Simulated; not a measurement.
**Geometry relaxation, with input and output: AlN$_{3}$H$_{9}$F (part 1 of 2)**

AlN$_{3}$H$_{9}$F, computed with RHF/def2-SVP.

The input holds or restrains some coordinates. It belongs to a series of runs on one base structure; here: pulled along the bonds that form and break, towards end A. Figures and captions count atoms from 1; the log counts them from 0 in places.

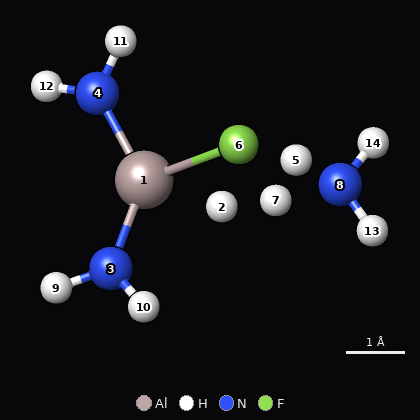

The starting structure (ball-and-stick view, seen at a tilt; atoms are numbered from 1 in the order of the input). Sticks mark near contacts. Bond lengths as drawn: Al–F 2.11 Å, Al–N 1.77 to 1.78 Å and H–N 1.01 Å.

**Key numbers**

| quantity | value |
| --- | --- |
| outcome | converged under the restraints of the input |
| total energy | −13870.3542 eV |
| mean-field energy | −13870.3542 eV |
| largest force (length of the vector) at the end, held atoms and coordinates included | 0.620 eV/Å |
| hardware | 2 threads of AMD EPYC (Zen 4), 16 GiB of memory available, shared host |
| wall time | 20 s (CPU time 38 s) |
| peak memory | 0.28 GiB |

**Input file**
```yaml
crystal:
  periodic: [false, false, false]
  atoms:
    - { symbol: Al, position_ang: [-0.5816, -0.8451, 0.0071] }
    - { symbol: H, position_ang: [-0.4026, 0.8659, 1.0317] }
    - { symbol: "N", position_ang: [-1.9873, -0.6354, -1.0574] }
    - { symbol: "N", position_ang: [-0.0155, -2.1803, 1.0285] }
    - { symbol: H, position_ang: [1.4028, 0.8966, -0.6712] }
    - { symbol: F, position_ang: [1.1276, -0.2132, -1.0592] }
    - { symbol: H, position_ang: [0.3053, 1.4724, 0.7129] }
    - { symbol: "N", position_ang: [1.3385, 2.0164, 0.0501] }
    - { symbol: H, position_ang: [-2.8221, -1.2029, -1.071] }
    - { symbol: H, position_ang: [-2.0487, 0.038, -1.8065] }
    - { symbol: H, position_ang: [0.9633, -2.4067, 1.132] }
    - { symbol: H, position_ang: [-0.5529, -2.8159, 1.5976] }
    - { symbol: H, position_ang: [1.1105, 2.8288, -0.5007] }
    - { symbol: H, position_ang: [2.1626, 2.1813, 0.6062] }
basis:
  gaussian: { orbitals: def2-SVP }
hamiltonian:
  xc: hf
relax:
  f_tol: 0.15
  max_steps: 25
  restrain:
    - { distance: [0, 5], at: 3.08, k: 30.0 }
    - { distance: [4, 7], at: 2.32, k: 30.0 }
    - { distance: [6, 1], at: 1.92, k: 30.0 }
    - { distance: [0, 1], at: 1.52, k: 30.0 }
    - { distance: [4, 5], at: 0.88, k: 30.0 }
    - { distance: [6, 7], at: 1.02, k: 30.0 }
output:
  orbitals: {}
```

Run as:
```bash
dft run input.yaml --threads 2 --pin off --max-ram 3072MiB --backend cpu --events-out ev --progress --plain --runs-dir out
```

**Output**
```
The last accepted step is kept in [file] (removed where the run ends without a failure and the disk answers)
Engine: dft, x86_64-unknown-linux-gnu
Functional definition: HF
  exchange = exact_x
  correlation = 0
1277 factors; integrals over basis functions are off by at most 3.5e-4 eV
mean field evaluation 1: about -13863.5516 eV, gradient 5.2e1 eV
mean field evaluation 2: about -13863.6200 eV, gradient 5.2e1 eV
mean field evaluation 4: about -13869.1895 eV, gradient 3.0e0 eV
mean field evaluation 8: about -13869.2361 eV, gradient 1.8e-1 eV
mean field -13869.23621527 eV, -509.6850300052 hartree, gradient 1.4e-5 eV, S^2 0.000000; 0 other end points of the search recorded, 0 dependent functions left out
the calculation of the forces begins
reference -13869.23621527 eV, -509.6850300052 hartree; 26, 26 occupied and 93, 93 virtual orbitals, 1277 factors
relax step   1: F+E_penalty+E_count = -13869.23621527 eV  Δ(F+E_penalty+E_count) = +0.000e0 eV  max|allowed force component| = 2.643e0 eV/Å  E_restraint = 48.43927785 eV  max|allowed force component, restraints' pulls added| = 3.197e1 eV/Å  Δτ_max = 0.0000 Å  (35 SCF iters, accepted)
  distance Al 0 - F 5 = 2.1113 Å
  distance H 4 - N 7 = 1.3336 Å
  distance H 6 - H 1 = 0.9852 Å
  distance Al 0 - H 1 = 2.0023 Å
  distance H 4 - F 5 = 1.2074 Å
  distance H 6 - N 7 = 1.3427 Å
these checks for a lower state are left out or cut short: starts, cluster_reference, orbital_swaps, neighbouring_geometries, increment
1277 factors; integrals over basis functions are off by at most 5.9e-4 eV
mean field evaluation 16: about -13869.5848 eV, gradient 5.2e-1 eV
mean field -13869.58532006 eV, -509.6978593697 hartree, gradient 4.6e-5 eV, S^2 0.000000; 0 other end points of the search recorded, 0 dependent functions left out
[... from here on the field's lines of each further geometry are left out, up to the last ...]
relax step   2: F+E_penalty+E_count = -13869.58532006 eV  Δ(F+E_penalty+E_count) = -3.491e-1 eV  max|allowed force component| = 3.547e0 eV/Å  E_restraint = 22.53107919 eV  max|allowed force component, restraints' pulls added| = 2.419e1 eV/Å  Δτ_max = 0.1950 Å  (38 SCF iters, accepted)
relax step   3: F+E_penalty+E_count = -13869.64981856 eV  Δ(F+E_penalty+E_count) = -6.450e-2 eV  max|allowed force component| = 6.336e0 eV/Å  E_restraint = 5.76751636 eV  max|allowed force component, restraints' pulls added| = 1.146e1 eV/Å  Δτ_max = 0.1947 Å  (30 SCF iters, accepted)
relax step   4: F+E_penalty+E_count = -13869.62095091 eV  Δ(F+E_penalty+E_count) = +2.887e-2 eV  max|allowed force component| = 1.968e0 eV/Å  E_restraint = 0.72031324 eV  max|allowed force component, restraints' pulls added| = 5.746e0 eV/Å  Δτ_max = 0.1948 Å  (31 SCF iters, accepted)
relax step   5: F+E_penalty+E_count = -13869.78658275 eV  Δ(F+E_penalty+E_count) = -1.656e-1 eV  max|allowed force component| = 1.084e0 eV/Å  E_restraint = 0.03557312 eV  max|allowed force component, restraints' pulls added| = 1.912e0 eV/Å  Δτ_max = 0.1950 Å  (30 SCF iters, accepted)
relax step   6: F+E_penalty+E_count = -13869.90045520 eV  Δ(F+E_penalty+E_count) = -1.139e-1 eV  max|allowed force component| = 7.449e-1 eV/Å  E_restraint = 0.02488685 eV  max|allowed force component, restraints' pulls added| = 9.316e-1 eV/Å  Δτ_max = 0.2000 Å  (31 SCF iters, accepted)
relax step   7: F+E_penalty+E_count = -13870.05691793 eV  Δ(F+E_penalty+E_count) = -1.565e-1 eV  max|allowed force component| = 1.063e0 eV/Å  E_restraint = 0.03038955 eV  max|allowed force component, restraints' pulls added| = 1.082e0 eV/Å  Δτ_max = 0.1972 Å  (31 SCF iters, accepted)
relax step   8: F+E_penalty+E_count = -13870.15630237 eV  Δ(F+E_penalty+E_count) = -9.938e-2 eV  max|allowed force component| = 8.995e-1 eV/Å  E_restraint = 0.02179413 eV  max|allowed force component, restraints' pulls added| = 8.225e-1 eV/Å  Δτ_max = 0.1999 Å  (31 SCF iters, accepted)
relax step   9: F+E_penalty+E_count = -13870.26794362 eV  Δ(F+E_penalty+E_count) = -1.116e-1 eV  max|allowed force component| = 6.347e-1 eV/Å  E_restraint = 0.01441034 eV  max|allowed force component, restraints' pulls added| = 4.747e-1 eV/Å  Δτ_max = 0.2000 Å  (31 SCF iters, accepted)
relax step  10: F+E_penalty+E_count = -13870.31470462 eV  Δ(F+E_penalty+E_count) = -4.676e-2 eV  max|allowed force component| = 5.176e-1 eV/Å  E_restraint = 0.01465936 eV  max|allowed force component, restraints' pulls added| = 3.763e-1 eV/Å  Δτ_max = 0.1999 Å  (30 SCF iters, accepted)
relax step  11: F+E_penalty+E_count = -13870.34175569 eV  Δ(F+E_penalty+E_count) = -2.705e-2 eV  max|allowed force component| = 5.774e-1 eV/Å  E_restraint = 0.01352193 eV  max|allowed force component, restraints' pulls added| = 1.539e-1 eV/Å  Δτ_max = 0.2000 Å  (30 SCF iters, accepted)
relax step  12: F+E_penalty+E_count = -13870.35041922 eV  Δ(F+E_penalty+E_count) = -8.664e-3 eV  max|allowed force component| = 6.027e-1 eV/Å  E_restraint = 0.01346262 eV  max|allowed force component, restraints' pulls added| = 8.819e-2 eV/Å  Δτ_max = 0.1428 Å  (30 SCF iters, accepted)
relax step  13: F+E_penalty+E_count = -13870.32507608 eV  Δ(F+E_penalty+E_count) = +2.534e-2 eV  max|allowed force component| = 9.469e-1 eV/Å  E_restraint = 0.01921186 eV  max|allowed force component, restraints' pulls added| = 9.469e-1 eV/Å  Δτ_max = 0.1952 Å  (31 SCF iters, rejected (line search))
relax step  14: F+E_penalty+E_count = -13870.35387323 eV  Δ(F+E_penalty+E_count) = -3.454e-3 eV  max|allowed force component| = 5.655e-1 eV/Å  E_restraint = 0.01880680 eV  max|allowed force component, restraints' pulls added| = 6.949e-1 eV/Å  Δτ_max = 0.0952 Å  (30 SCF iters, rejected (line search))
relax step  15: F+E_penalty+E_count = -13870.35401421 eV  Δ(F+E_penalty+E_count) = -3.595e-3 eV  max|allowed force component| = 5.468e-1 eV/Å  E_restraint = 0.01536341 eV  max|allowed force component, restraints' pulls added| = 2.097e-1 eV/Å  Δτ_max = 0.0454 Å  (30 SCF iters, accepted)
relax step  16: F+E_penalty+E_count = -13870.35177295 eV  Δ(F+E_penalty+E_count) = +2.241e-3 eV  max|allowed force component| = 6.405e-1 eV/Å  E_restraint = 0.01378792 eV  max|allowed force component, restraints' pulls added| = 1.350e-1 eV/Å  Δτ_max = 0.0352 Å  (32 SCF iters, rejected (line search))
the calculation of the forces begins
reference -13870.35424790 eV, -509.7261169466 hartree; 26, 26 occupied and 93, 93 virtual orbitals, 1277 factors
relax step  17: F+E_penalty+E_count = -13870.35424790 eV  Δ(F+E_penalty+E_count) = -2.337e-4 eV  max|allowed force component| = 5.476e-1 eV/Å  E_restraint = 0.01490589 eV  max|allowed force component, restraints' pulls added| = 1.382e-1 eV/Å  Δτ_max = 0.0176 Å  (25 SCF iters, accepted)
  distance Al 0 - F 5 = 3.0772 Å
  distance H 4 - N 7 = 2.3164 Å
  distance H 6 - H 1 = 1.9268 Å
  distance Al 0 - H 1 = 1.5415 Å
  distance H 4 - F 5 = 0.8995 Å
  distance H 6 - N 7 = 1.0108 Å
1277 factors; integrals over basis functions are off by at most 6.6e-4 eV
mean field evaluation 128: about -13863.9299 eV, gradient 5.6e1 eV
```

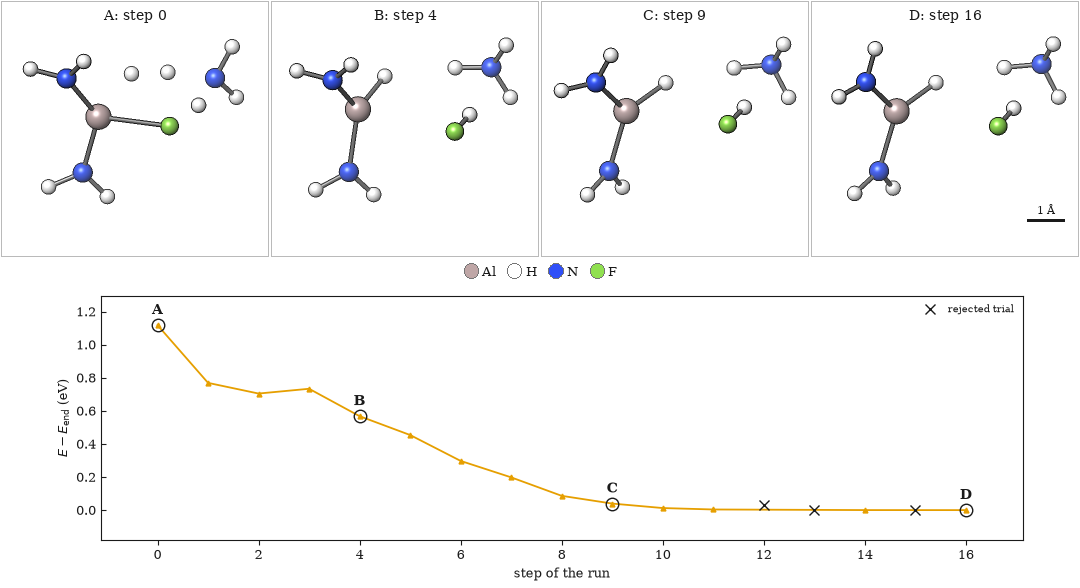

Frames of the restrained relaxation (ball-and-stick view, seen at a tilt) above the curves, on which the letters mark them (the first geometry is step 0 here and step 1 in the log).

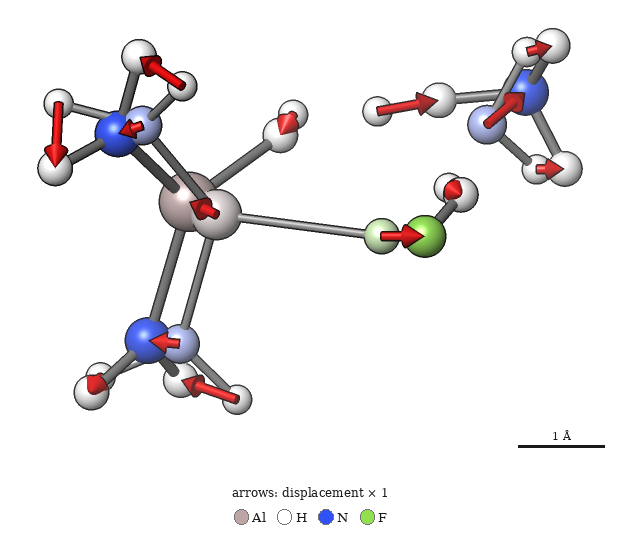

Start (faint) and end (solid) with the displacements as red arrows, at true length (ball-and-stick view, seen at a tilt). The two geometries are laid on each other by the best rigid fit. After 16 geometry steps the energy has fallen by 1.118 eV. The largest force component goes from 2.6 to 0.55 eV/Å. The line search rejected the trial steps at points 12, 13, 15 (counted from 0) and went back. H12 moves most after the best rigid fit: 0.88 Å. Largest moves by element: H 0.88 Å, N 0.78 Å, F 0.55 Å, Al 0.45 Å. Among the contacts that change: Al1–F6 2.111 → 3.077 Å, Al1–H2 2.002 → 1.541 Å, H7–N8 1.343 → 1.011 Å, H5–F6 1.207 → 0.899 Å. New bonds form: Al1–H2 (2.00 → 1.54 Å), H5–F6 (1.21 → 0.90 Å), H7–N8 (1.34 → 1.01 Å). Among the angles that change: N3–Al1–N4 133.4° → 121.3°, Al1–N4–H12 129.0° → 125.8°, Al1–N4–H11 122.5° → 124.6°. (Atoms are counted from 1 in the order of the input.)

```
mean field -13870.35424790 eV, -509.7261169466 hartree, gradient 1.6e-5 eV, S^2 0.000000; 1 other end points of the search recorded, 0 dependent functions left out
the calculation of the forces begins
reference -13870.35424790 eV, -509.7261169466 hartree; 26, 26 occupied and 93, 93 virtual orbitals, 1277 factors
Total energy: -13870.35424790 eV, -509.7261169466 hartree
Atom 0 at    -0.915932    -0.831932     0.317072 Å, force    -0.145016    -0.547568    -0.251118 eV/Å
Atom 1 at    -0.407542     0.536294     0.812688 Å, force     0.086005     0.407276     0.231398 eV/Å
Atom 2 at    -2.223977    -0.875267    -0.877526 Å, force     0.002852    -0.004411     0.002252 eV/Å
Atom 3 at    -0.293675    -2.316597     1.055547 Å, force     0.000816    -0.008715     0.002545 eV/Å
Atom 4 at     1.656132     0.747611    -0.865870 Å, force     0.022901     0.468309     0.259800 eV/Å
Atom 5 at     1.586966    -0.042754    -1.289705 Å, force    -0.103353    -0.409535    -0.176156 eV/Å
Atom 6 at     0.755166     2.058856     0.606343 Å, force     0.322071     0.343581    -0.095466 eV/Å
Atom 7 at     1.468365     2.720831     0.332777 Å, force    -0.177388    -0.264065     0.009319 eV/Å
Atom 8 at    -2.618110    -1.698903    -1.289893 Å, force     0.000318     0.007345     0.001832 eV/Å
Atom 9 at    -2.664013    -0.064050    -1.267354 Å, force     0.007366    -0.004197    -0.001380 eV/Å
Atom 10 at     0.462682    -2.352074     1.711797 Å, force    -0.018868    -0.002800    -0.006168 eV/Å
Atom 11 at    -0.586816    -3.248569     0.833053 Å, force     0.012743     0.008813     0.007144 eV/Å
Atom 12 at     1.391404     2.974589    -0.634684 Å, force     0.006154     0.000093     0.024926 eV/Å
Atom 13 at     2.389249     2.391865     0.555856 Å, force    -0.016599     0.005873    -0.008927 eV/Å
Dipole moment:     0.039582    -0.094739    -0.086723 e Å
```

**Trajectory as extended XYZ (Å, eV, eV/Å), 17 frames, from step=1 to step=17**
```
14
Properties=species:S:1:pos:R:3:forces:R:3 step=1 energy=-13869.23622
Al   -0.5816   -0.8451    0.0071    1.8922   1.9189  -0.4219
H    -0.4026    0.8659    1.0317   -0.7704  -1.4222  -0.2336
N    -1.9873   -0.6354   -1.0574   -0.3181  -0.2251  -0.1999
N    -0.0155   -2.1803    1.0285    0.0576  -0.3921   0.1382
H     1.4028    0.8966   -0.6712   -0.1235   1.9104   1.3152
F     1.1276   -0.2132   -1.0592   -1.7520  -0.4246   1.1856
H     0.3053    1.4724    0.7129    1.4384   0.7001  -0.9686
N     1.3385    2.0164    0.0501   -0.6950  -2.6433  -0.9174
H    -2.8221   -1.2029   -1.0710    0.3850   0.1306   0.0592
H    -2.0487    0.0380   -1.8065    0.1153  -0.1616   0.3383
H     0.9633   -2.4067    1.1320   -0.3361   0.1573  -0.1073
H    -0.5529   -2.8159    1.5976    0.0802   0.2957  -0.2537
H     1.1105    2.8288   -0.5007    0.1080   0.0313   0.1379
H     2.1626    2.1813    0.6062   -0.0815   0.1246  -0.0721
14
Properties=species:S:1:pos:R:3:forces:R:3 step=2 energy=-13869.58532
Al   -0.6806   -0.8135    0.1185    0.9680   2.0595   0.6493
H    -0.5158    0.7074    1.0387   -0.4229  -1.5264  -0.6610
N    -1.9935   -0.6386   -1.0574   -0.2665  -0.2411  -0.3479
N    -0.0206   -2.1842    1.0317    0.2332  -0.4589  -0.0513
H     1.4110    0.7837   -0.7447   -0.2957  -1.2289  -0.3262
F     1.2415   -0.1709   -1.1303   -0.5479   1.6101   1.3173
H     0.4234    1.5682    0.6564    2.9787   2.3753  -1.4257
N     1.3117    2.0998    0.1245   -2.3664  -3.5470   0.1295
H    -2.8222   -1.2028   -1.0728    0.0865  -0.0957  -0.1203
H    -2.0466    0.0374   -1.8034    0.0822  -0.1391   0.3409
H     0.9607   -2.4031    1.1297   -0.3928   0.1637  -0.1271
H    -0.5511   -2.8176    1.5979   -0.0269  -0.0448  -0.0455
H     1.1118    2.8428   -0.5011   -0.2729   0.7034   0.0691
H     2.1702    2.1913    0.6123    0.2434   0.3696   0.5988
14
Properties=species:S:1:pos:R:3:forces:R:3 step=3 energy=-13869.64982
Al   -0.8063   -0.7937    0.2476    0.6568   0.7501   0.0979
H    -0.6049    0.5707    1.0335   -0.1175  -0.1680  -0.0102
N    -1.9976   -0.6449   -1.0623   -0.1965  -0.3935   0.0021
N    -0.0206   -2.1923    1.0298   -0.3939  -0.3014  -0.0822
H     1.4346    0.6264   -0.8569    0.7087   6.3356   2.9383
F     1.3681   -0.1292   -1.2155   -0.9161  -6.3131  -2.7061
H     0.5438    1.7074    0.6266   -1.6051  -0.5122   1.2340
N     1.2680    2.1931    0.2207    2.3158   0.4584  -1.9423
H    -2.8246   -1.2063   -1.0780   -0.1032  -0.2057  -0.3013
H    -2.0452    0.0367   -1.7990    0.0706  -0.0303   0.2747
H     0.9567   -2.4002    1.1274   -0.1456   0.1520  -0.1260
H    -0.5504   -2.8229    1.5992    0.0701  -0.2322   0.0258
H     1.1025    2.8579   -0.5009   -0.2357   0.2733   0.2396
H     2.1759    2.1972    0.6279   -0.1086   0.1872   0.3555
14
Properties=species:S:1:pos:R:3:forces:R:3 step=4 energy=-13869.62095
Al   -0.9026   -0.8090    0.3269    0.7525  -0.1638  -0.6669
H    -0.6825    0.5009    1.0636    0.1240   0.8816   0.4871
N    -2.0077   -0.6603   -1.0609   -0.1693  -0.3571   0.2158
N    -0.0353   -2.2065    1.0286   -0.5581  -0.1776  -0.0488
H     1.4865    0.5775   -0.9343    0.1636   0.7906   0.3377
F     1.4695   -0.2217   -1.3538   -0.2673  -0.4897  -0.0317
H     0.5670    1.7862    0.6533   -1.6663  -1.0527   0.9690
N     1.2692    2.3388    0.3051    1.9677   0.8970  -1.3451
H    -2.8345   -1.2175   -1.0944   -0.2147  -0.2675  -0.3988
H    -2.0425    0.0352   -1.7855    0.0622  -0.0342   0.3041
H     0.9472   -2.3919    1.1221   -0.1787   0.1837  -0.1471
H    -0.5488   -2.8404    1.6055    0.0801  -0.3957   0.1283
H     1.1116    2.8900   -0.5112    0.0292   0.0440   0.1890
H     2.2029    2.2186    0.6350   -0.1249   0.1416   0.0075
```
